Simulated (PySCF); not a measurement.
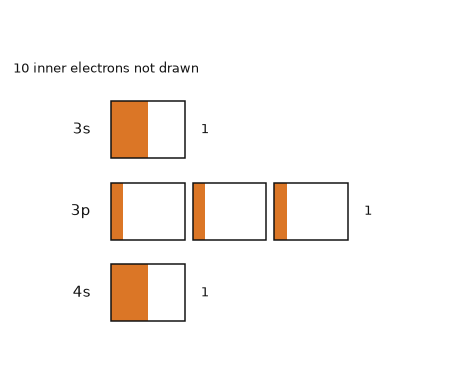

The outer shells of the nominal configuration: a box for each of the 2l + 1 orbitals, shaded by the share of the shell that is filled, with the electron count at the right.

Al: atomic calculation

- system: Al, configuration 1s2 2s2 2p6 3s1 3p1 4s1, multiplicity 4.
- method: unrestricted M06, aug-cc-pV(T+d)Z plus 1 even-tempered diffuse shell per l, non-relativistic, point nucleus (PySCF)

### What the run reported

- outcome: not converged
- total energy: −242.073530 hartree
- kinetic energy: 241.372167 hartree
- ⟨S²⟩: 3.750
- ⟨L²⟩: 2.05
- SCF iterations: 170
- hardware: 1 CPU thread, shared host
- CPU time: 1.8 min (integrals apart)

### What went wrong

The run did not meet its convergence test in 170 iterations, so its last values are not results. This is not the ground configuration of the species.

### Input file
```python
from pyscf import gto, scf, dft, mp, cc
import basis_set_exchange as bse
mol = gto.M(atom="Al 0 0 0", charge=0, spin=3, symmetry="D2h",
            basis=gto.basis.parse(bse.get_basis("aug-cc-pV(T+d)Z", elements=["Al"], fmt="nwchem", augment_diffuse=1)))
mf = dft.UKS(mol, xc="M06")
mf.irrep_nelec = {'Ag': (4, 2), 'B1u': (1, 1), 'B2u': (2, 1), 'B3u': (1, 1)}
mf.kernel()
```

The script is an equivalent of what the driver set up; the driver started from orbitals of its own, so the log can be shorter than this script's would be, and it computed the properties (radii, ⟨L²⟩, response) afterwards. It held the occupations shell by shell, which the script's counts by irreducible representation don't always enforce.

### Log (extracts)
```
damping factor = 0
level_shift factor = 0
DIIS = <class 'pyscf.scf.diis.CDIIS'>
diis_start_cycle = 1
diis_space = 10
diis_damp = 0
SCF conv_tol = 1e-09
SCF conv_tol_grad = None
number electrons alpha = 8  beta = 5
XC functionals = M06
    Y. Zhao and D. G. Truhlar.,  Theor. Chem. Acc. 120, 215 (2008)
    Y. Zhao and D. G. Truhlar.,  Theor. Chem. Acc. 120, 215 (2008)
cycle= 1 E= -242.072820990071  delta_E= -0.00297  |g|= 0.0217  |ddm|= 1.73
cycle= 2 E= -242.07315889542  delta_E= -0.000338  |g|= 0.0125  |ddm|= 1.49
cycle= 3 E= -242.073527864164  delta_E= -0.000369  |g|= 0.00452  |ddm|= 0.674
cycle= 4 E= -242.073526707061  delta_E= 1.16e-06  |g|= 0.00635  |ddm|= 0.0683
cycle= 5 E= -242.073535338854  delta_E= -8.63e-06  |g|= 0.00306  |ddm|= 0.00992
cycle= 6 E= -242.073537886251  delta_E= -2.55e-06  |g|= 0.00242  |ddm|= 0.0296
cycle= 7 E= -242.073538756803  delta_E= -8.71e-07  |g|= 0.00602  |ddm|= 0.00422
cycle= 8 E= -242.073538409174  delta_E= 3.48e-07  |g|= 0.00393  |ddm|= 0.000882
cycle= 9 E= -242.073537985624  delta_E= 4.24e-07  |g|= 0.003  |ddm|= 0.00368
cycle= 10 E= -242.073538160708  delta_E= -1.75e-07  |g|= 0.00466  |ddm|= 0.0113
[... 84 cycles left out ...]
cycle= 45 E= -242.073538055569  delta_E= 1.39e-06  |g|= 0.00512  |ddm|= 0.00108
cycle= 46 E= -242.073537781285  delta_E= 2.74e-07  |g|= 0.00446  |ddm|= 0.001
cycle= 47 E= -242.07348757792  delta_E= 5.02e-05  |g|= 0.013  |ddm|= 0.00933
cycle= 48 E= -242.07352682396  delta_E= -3.92e-05  |g|= 0.00648  |ddm|= 0.0131
cycle= 49 E= -242.073535545279  delta_E= -8.72e-06  |g|= 0.00397  |ddm|= 0.00289
cycle= 50 E= -242.073537298543  delta_E= -1.75e-06  |g|= 0.00476  |ddm|= 0.00143
cycle= 51 E= -242.073536609307  delta_E= 6.89e-07  |g|= 0.00539  |ddm|= 0.00108
cycle= 52 E= -242.073536881128  delta_E= -2.72e-07  |g|= 0.00299  |ddm|= 0.00221
cycle= 53 E= -242.073536879278  delta_E= 1.85e-09  |g|= 0.00305  |ddm|= 0.000598
cycle= 5
```
